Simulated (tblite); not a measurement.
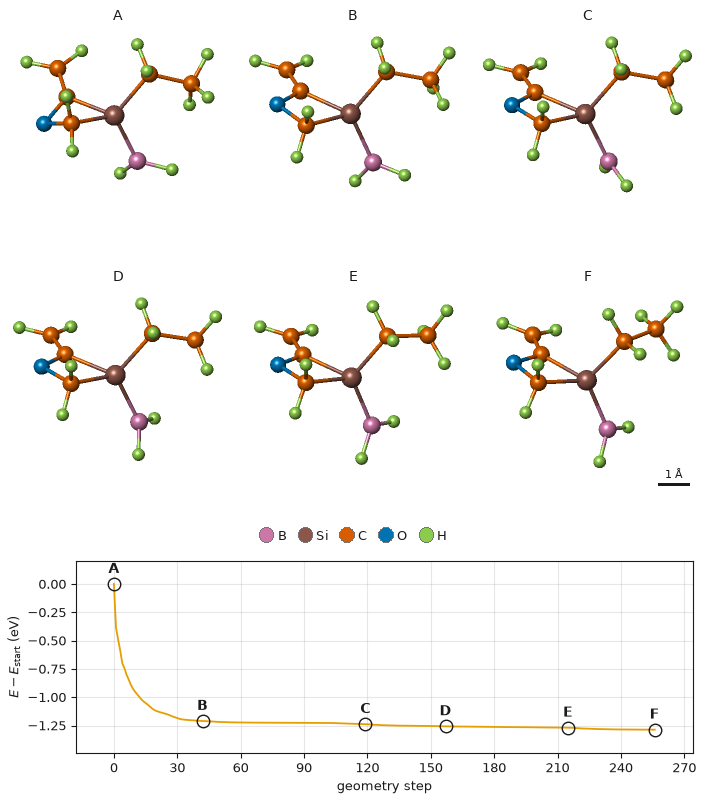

Frames of a relaxation of C$_{5}$H$_{11}$BOSi, marked on the history of the run. Style: ball-and-stick. Shown face on.

Theory: GFN2-xTB geometry optimisation, gas phase in tblite. 

What happens along the run?

The energy falls by 1.287 eV in 256 geometry steps. The largest move after the best rigid fit is that of an H atom, 1.80 Å. Largest moves by element: H 1.80 Å, O 0.75 Å, C 0.63 Å, B 0.31 Å, Si 0.19 Å. Near-neighbour distances that change, for instance: C–Si 1.818 → 1.948 Å, C–Si 1.812 → 1.923 Å, C–Si 1.864 → 1.921 Å, C–O 1.391 → 1.437 Å. Bond angles that change, for instance: C–O–C 93.1° → 102.6°, O–C–C 133.9° → 124.8°, O–C–H 116.1° → 109.3°. Among other motions, torsion angles change about B–Si by about 90°, C–Si by about 50°, C–C by about 35°. The run took 3.4 s on 1 thread of Arm Neoverse N1, with other jobs on the host. From step 0 to 42: the O atom moves most (0.71 Å), energy −1.210 eV. From step 42 to 119: an H atom moves most (0.77 Å), energy −0.028 eV. From step 119 to 157: an H atom moves most (0.71 Å), energy −0.020 eV. From step 157 to 215: an H atom moves most (0.45 Å), energy −0.012 eV. From step 215 to 256: H atoms move most (0.73 Å), energy −0.018 eV.

| step | E − E(0), eV |
| --- | --- |
| 0 | 0.0000 |
| 1 | -0.3855 |
| 2 | -0.4895 |
| 3 | -0.5875 |
| 4 | -0.7014 |
| 5 | -0.7438 |
| 6 | -0.8009 |
| 7 | -0.8431 |
| 8 | -0.8897 |
| 9 | -0.9243 |
| 10 | -0.9512 |
| 23 | -1.1386 |
| 36 | -1.2029 |
| 49 | -1.2178 |
| 62 | -1.2242 |
| 75 | -1.2250 |
| 88 | -1.2265 |
| 101 | -1.2274 |
| 114 | -1.2351 |
| 127 | -1.2471 |
| 139 | -1.2518 |
| 152 | -1.2553 |
| 165 | -1.2593 |
| 178 | -1.2623 |
| 191 | -1.2643 |
| 204 | -1.2672 |
| 217 | -1.2705 |
| 230 | -1.2819 |
| 243 | -1.2856 |
| 256 | -1.2869 |
